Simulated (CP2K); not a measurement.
# Pade/TZV2P-GTH (core potential, ngrids 5) run of BH2Cl (SMILES BCl)

Aim: the vertical ionisation energy of BH2Cl at Pade/TZV2P-GTH (core potential, ngrids 5), from 2 runs. 

The calculation is run with CP2K 2026.2.

2 further runs of the same task are left out: 2 set aside as unsound or not needed.

## Step 1: The molecule

The species is BH2Cl (4 atoms), meant as a singlet with charge 0. SMILES: `BCl`. The coordinates come from a PBE0-D4/def2-TZVP relaxation.

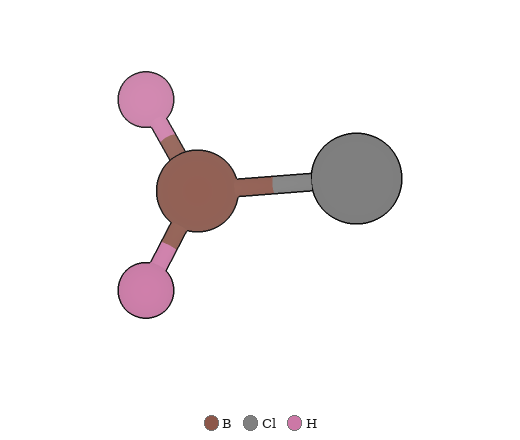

The structure, seen from a chosen angle (boron brown, chlorine grey, hydrogen pink).

## Step 2: Energy and one-electron properties at Pade/TZV2P-GTH (core potential, ngrids 5)

job.inp reads:

```
&GLOBAL
 PROJECT_NAME job
 RUN_TYPE ENERGY_FORCE
 PRINT_LEVEL MEDIUM
&END GLOBAL

&FORCE_EVAL
 METHOD QUICKSTEP
 &DFT
  BASIS_SET_FILE_NAME GTH_BASIS_SETS
  POTENTIAL_FILE_NAME GTH_POTENTIALS
  CHARGE 0
  MULTIPLICITY 1
  &QS
   METHOD GAPW
   EPS_DEFAULT 1.0E-10
  &END QS
  # plane-wave cutoff in Ry
  &MGRID
   CUTOFF 320
   REL_CUTOFF 50
   NGRIDS 5
  &END MGRID
  # cluster boundary conditions
  &POISSON
   PERIODIC NONE
   POISSON_SOLVER WAVELET
  &END POISSON
  &SCF
   SCF_GUESS ATOMIC
   EPS_SCF 1.0E-07
   MAX_SCF 30
   &OT ON
    MINIMIZER DIIS
    PRECONDITIONER FULL_ALL
   &END OT
   &OUTER_SCF
    EPS_SCF 1.0E-07
    MAX_SCF 5
   &END OUTER_SCF
  &END SCF
  &XC
   &XC_FUNCTIONAL PADE
   &END XC_FUNCTIONAL
  &END XC
  &LOCALIZE
   METHOD JACOBI
   OPERATOR BERRY
   EPS_LOCALIZATION 1.0E-5
   &PRINT
    &WANNIER_CENTERS
     IONS+CENTERS T
     FILENAME =centres.xyz
    &END WANNIER_CENTERS
    &WANNIER_SPREADS
     FILENAME =spreads.txt
    &END WANNIER_SPREADS
   &END PRINT
  &END LOCALIZE
  # extra output
  &PRINT
   &MOMENTS
    PERIODIC F
    REFERENCE COM
    MAX_MOMENT 2
   &END MOMENTS
   &MO_CUBES
    NLUMO 1
    NHOMO -1
    WRITE_CUBE F
   &END MO_CUBES
   &LOWDIN ON
   &END LOWDIN
   &HIRSHFELD OFF
   &END HIRSHFELD
   &KINETIC_ENERGY ON
   &END KINETIC_ENERGY
  &END PRINT
 &END DFT
 &SUBSYS
  # vacuum box
  &CELL
   ABC [angstrom] 9.5 9.5 9.5
   PERIODIC NONE
  &END CELL
  &COORD
   B     -0.116700     0.021700    -0.075300
   Cl     1.365000    -0.395300     0.721200
   H     -1.106200    -0.559500     0.240400
   H     -0.086600     0.872800    -0.906600
  &END COORD
  &TOPOLOGY
   &CENTER_COORDINATES
   &END CENTER_COORDINATES
  &END TOPOLOGY
  &KIND B
   BASIS_SET TZV2P-GTH-q3
   POTENTIAL GTH-PADE-q3
  &END KIND
  &KIND Cl
   BASIS_SET TZV2P-GTH-q7
   POTENTIAL GTH-PADE-q7
  &END KIND
  &KIND H
   BASIS_SET TZV2P-GTH-q1
   POTENTIAL GTH-PADE-q1
  &END KIND
 &END SUBSYS
 &PRINT
  &FORCES ON
  &END FORCES
 &END PRINT
&END FORCE_EVAL
```

Started as:

```console
$ OMP_NUM_THREADS=1 cp2k.psmp job.inp > job.out
```

What it wrote:

```text
CP2K| version string:                                       CP2K version 2026.2
[...]
 GLOBAL| Method name                                                        CP2K
[...]
 GLOBAL| Run type                                                   ENERGY_FORCE
[...]
 DFT| Spin restricted Kohn-Sham (RKS) calculation                            RKS
 DFT| Multiplicity                                                             1
[...]
 DFT| Charge                                                                   0
[...]
 FUNCTIONAL| PADE:
 QS| Method:                                                                GAPW
[...]
 QS| Density cutoff [a.u.]:                                                160.0
[...]
 QS| Relative density cutoff [a.u.]:                                        25.0
[...]
                             - Atoms:                                          4
[...]
                             - Spherical basis functions:                     62
[...]
 Number of electrons:                                                         12
[...]
     1 OT DIIS     0.15E+00    0.6     0.15063535       -17.9856650617 -1.80E+01
[...]
    22 OT DIIS     0.15E+00    0.4     0.00000007       -18.9779616458 -6.50E-13
  *** SCF run converged in    22 steps ***
[...]
  Overlap energy of the core charge distribution:               0.00000696721980
  Self energy of the core charge distribution:                -42.38555732627520
  Core Hamiltonian energy:                                     10.59250195945975
  Hartree energy:                                              17.06585783701955
  Exchange-correlation energy:                                 -4.51137098867319
[...]
                     Mulliken Population Analysis
 #  Atom  Element  Kind  Atomic population                           Net charge
       1     B        1          2.931317                              0.068683
       2     Cl       2          7.089921                             -0.089921
       3     H        3          0.989395                              0.010605
       4     H        3          0.989367                              0.010633
 # Total charge                             12.000000                  0.000000
[...]
  Dipole moment [Debye]
    X= -0.3366116E+00 Y=  0.9480857E-01 Z= -0.1810307E+00  Total=      0.3937869
  Quadrupole moment [Debye*Angstrom]
[...]
 HOMO - LUMO gap [eV] :    4.226261
 ENERGY| Total FORCE_EVAL ( QS ) energy [hartree]            -18.977961645778805
 FORCES| Atomic forces [hartree/bohr]
 FORCES|   Atom     x               y               z               |f|
 FORCES|      1  4.87929882E-03 -1.41405722E-03  2.66760323E-03   5.73787607E-03
 FORCES|      2 -4.05406032E-03  1.14404946E-03 -2.18302527E-03   4.74445503E-03
 FORCES|      3 -1.86177305E-03 -1.90672343E-03  1.39508886E-03   3.00800034E-03
 FORCES|      4  1.02653357E-03  2.17468823E-03 -1.87784417E-03   3.05112091E-03
 FORCES| Sum    -1.00009722E-05 -2.04296252E-06  1.82266026E-06
 FORCES| Total atomic force                                       1.03689552E-05
[...]
```

It also wrote spreads.txt:

```text
6
1_0
     1      3.68639923      3.41930222
     2      2.86492419      2.70271551
     3      2.88675490      2.72261940
     4      3.32672292      3.10587045
     5      3.03380424      2.85251822
     6      3.02950961      2.84553643
 Total    18.8281150896   17.6485622328
```

It took 11 s on 1 thread of Arm Neoverse V2, shared host; peak memory 0.58 GiB.

Atomic charges (e):

```tsv
atom	Mulliken	Löwdin
B1	+0.069	-0.022
Cl2	-0.090	+0.260
H3	+0.011	-0.119
H4	+0.011	-0.119
```

## Step 3: The doublet cation, same level

mol.inp reads:

```
&GLOBAL
  PROJECT_NAME mol
  RUN_TYPE ENERGY_FORCE
  PRINT_LEVEL MEDIUM
&END GLOBAL

&FORCE_EVAL
  METHOD QS
  &DFT
    BASIS_SET_FILE_NAME GTH_BASIS_SETS
    POTENTIAL_FILE_NAME GTH_POTENTIALS
    CHARGE 1
    MULTIPLICITY 2
    UKS T
    &QS
      METHOD GAPW
      EPS_DEFAULT 1.0E-10
    &END QS
    &MGRID
      CUTOFF 320
      REL_CUTOFF 50
      NGRIDS 5
    &END MGRID
    &POISSON
      PERIODIC NONE
      POISSON_SOLVER WAVELET
    &END POISSON
    &SCF
      SCF_GUESS ATOMIC
      EPS_SCF 1.0E-06
      MAX_SCF 40
      &OT ON
        MINIMIZER DIIS
        PRECONDITIONER FULL_ALL
      &END OT
      &OUTER_SCF
        EPS_SCF 1.0E-06
        MAX_SCF 2
      &END OUTER_SCF
    &END SCF
    &XC
      &XC_FUNCTIONAL PADE
      &END XC_FUNCTIONAL
    &END XC
    &LOCALIZE
      METHOD JACOBI
      OPERATOR BERRY
      EPS_LOCALIZATION 1.0E-5
      &PRINT
        &WANNIER_CENTERS
          IONS+CENTERS T
          FILENAME =centres.xyz
        &END WANNIER_CENTERS
        &WANNIER_SPREADS
          FILENAME =spreads.txt
        &END WANNIER_SPREADS
      &END PRINT
    &END LOCALIZE
    &PRINT
      &MOMENTS
        PERIODIC F
        REFERENCE COM
        MAX_MOMENT 2
      &END MOMENTS
      &MO_CUBES
        NLUMO 2
        NHOMO -1
        WRITE_CUBE F
      &END MO_CUBES
      &LOWDIN ON
      &END LOWDIN
      &HIRSHFELD OFF
      &END HIRSHFELD
      &KINETIC_ENERGY ON
      &END KINETIC_ENERGY
    &END PRINT
  &END DFT
  &SUBSYS
    &CELL
      ABC [angstrom] 9.5 9.5 9.5
      PERIODIC NONE
    &END CELL
    &COORD
      B     -0.116700     0.021700    -0.075300
      Cl     1.365000    -0.395300     0.721200
      H     -1.106200    -0.559500     0.240400
      H     -0.086600     0.872800    -0.906600
    &END COORD
    &TOPOLOGY
      &CENTER_COORDINATES
      &END CENTER_COORDINATES
    &END TOPOLOGY
    &KIND B
      BASIS_SET TZV2P-GTH-q3
      POTENTIAL GTH-PADE-q3
    &END KIND
    &KIND Cl
      BASIS_SET TZV2P-GTH-q7
      POTENTIAL GTH-PADE-q7
    &END KIND
    &KIND H
      BASIS_SET TZV2P-GTH-q1
      POTENTIAL GTH-PADE-q1
    &END KIND
  &END SUBSYS
  &PRINT
    &FORCES ON
    &END FORCES
  &END PRINT
&END FORCE_EVAL
```

Started as:

```console
$ OMP_NUM_THREADS=1 cp2k.psmp mol.inp > mol.out
```

What it wrote:

```text
CP2K| version string:                                       CP2K version 2026.2
[...]
 GLOBAL| Method name                                                        CP2K
[...]
 GLOBAL| Run type                                                   ENERGY_FORCE
[...]
 DFT| Spin unrestricted (spin-polarized) Kohn-Sham calculation               UKS
 DFT| Multiplicity                                                             2
[...]
 DFT| Charge                                                                   1
[...]
 FUNCTIONAL| PADE:
 QS| Method:                                                                GAPW
[...]
 QS| Density cutoff [a.u.]:                                                160.0
[...]
 QS| Relative density cutoff [a.u.]:                                        25.0
[...]
                             - Atoms:                                          4
[...]
                             - Spherical basis functions:                     62
[...]
 Number of electrons:                                                          6
[...]
     1 OT DIIS     0.15E+00    0.8     0.08303370       -17.7386127054 -1.77E+01
[...]
    19 OT DIIS     0.15E+00    0.6     0.00000065       -18.5695567697 -2.21E-10
  *** SCF run converged in    19 steps ***
[...]
  Overlap energy of the core charge distribution:               0.00000696721980
  Self energy of the core charge distribution:                -42.38555732627520
  Core Hamiltonian energy:                                     10.22159109449204
  Hartree energy:                                              17.50480449277518
  Exchange-correlation energy:                                 -4.17669516485620
[...]
                     Mulliken Population Analysis
 #  Atom  Element  Kind  Atomic population (alpha,beta) Net charge  Spin moment
       1     B        1         1.438986     1.326613     0.234401     0.112373
       2     Cl       2         3.567594     2.991246     0.441159     0.576348
       3     H        3         0.496726     0.341053     0.162222     0.155673
       4     H        3         0.496694     0.341088     0.162218     0.155605
 # Total charge and spin        6.000000     5.000000     1.000000     1.000000
[...]
  Dipole moment [Debye]
    X= -0.2499024E+01 Y=  0.7031247E+00 Z= -0.1343192E+01  Total=      2.9229561
  Quadrupole moment [Debye*Angstrom]
[...]
 HOMO - LUMO gap [eV] :    1.707576
 ENERGY| Total FORCE_EVAL ( QS ) energy [hartree]            -18.569556769774959
 FORCES| Atomic forces [hartree/bohr]
 FORCES|   Atom     x               y               z               |f|
 FORCES|      1  5.12749741E-02 -1.44609716E-02  2.75963649E-02   5.99983502E-02
 FORCES|      2 -2.92826860E-02  8.24100254E-03 -1.57412679E-02   3.42516764E-02
 FORCES|      3 -1.81994014E-02 -7.01603895E-03  2.18453720E-03   1.96269003E-02
 FORCES|      4 -3.80417846E-03  1.32342846E-02 -1.40381809E-02   1.96643989E-02
 FORCES| Sum    -1.12917101E-05 -1.72340278E-06  1.45333256E-06
 FORCES| Total atomic force                                       1.15145565E-05
[...]
```

It also wrote spreads.txt:

```text
6
1_0
     1      3.63867009      3.38096981
     2      2.71162475      2.56489473
     3      2.78396258      2.62586579
     4      2.56238704      2.43260353
     5      2.72889345      2.58118586
     6      2.54650139      2.41767242
 Total    16.9720393127   16.0031921560
     5
1_0
     1      3.16668583      2.96691040
     2      2.76501159      2.60813725
     3      6.25046179      5.29219291
     4      4.65160022      4.23393527
     5      3.20153304      2.99877580
 Total    20.0352924718   18.0999516311
```

It took 14 s on 1 thread of Arm Neoverse V2, shared host; peak memory 0.63 GiB.

Atomic charges (e):

```tsv
atom	Mulliken	Löwdin
B1	+0.234	+0.272
Cl2	+0.441	+0.726
H3	+0.162	+0.001
H4	+0.162	+0.001
```

## Step 4: Outcome

At Pade/TZV2P-GTH (core potential, ngrids 5):

| quantity | value |
| --- | --- |
| singlet BH2Cl: total energy | -18.97796 Eh |
| singlet BH2Cl: dipole moment | 0.39 D |
| singlet BH2Cl: HOMO energy | -7.31 eV |
| singlet BH2Cl: LUMO energy | -3.09 eV |
| singlet BH2Cl: HOMO–LUMO gap | 4.23 eV |
| singlet BH2Cl: largest force on an atom | 0.295 eV/Å |
| doublet cation: total energy | -18.56956 Eh |
| doublet cation: HOMO energy (highest over α and β) | -15.97 eV |
| doublet cation: LUMO energy (lowest over α and β) | -14.96 eV |
| doublet cation: ⟨S²⟩ | 0.752 |
| doublet cation: largest force on an atom | 3.085 eV/Å |
| vertical ionisation energy (to the doublet cation) | 11.113 eV |

What this shows: The vertical ionisation energy comes to 11.11 eV (256 kcal/mol). The largest force (singlet BH2Cl) is 0.30 eV/Å: the shape isn't a stationary point for this species at this level. The negative HOMO energy of the first species, 7.31 eV, lies 3.80 eV below that difference.
